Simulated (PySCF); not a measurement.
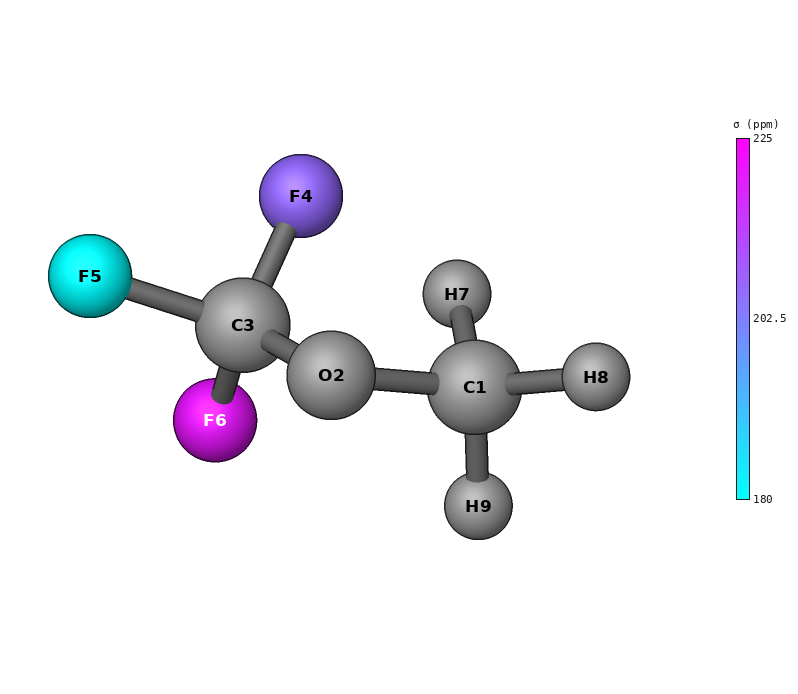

Atoms are coloured by their isotropic NMR shieldings (F only, the others grey). Geometry: a distorted geometry made from a computed GFN2-xTB structure, not a minimum. Properties computed with GIAO PBE0/pcSseg-1 NMR shielding, non-relativistic, gas phase (PySCF 2.14.0).

Give the isotropic NMR shieldings of the F atoms atom by atom.

| atom | σ (ppm) |
| --- | --- |
| F4 | 206.2 |
| F5 | 180.3 |
| F6 | 220.9 |

Timing: the PBE0/pcSseg-1 NMR shielding run behind this (9 atoms in its input) took 7.6 s of wall time on one thread (processor not recorded).
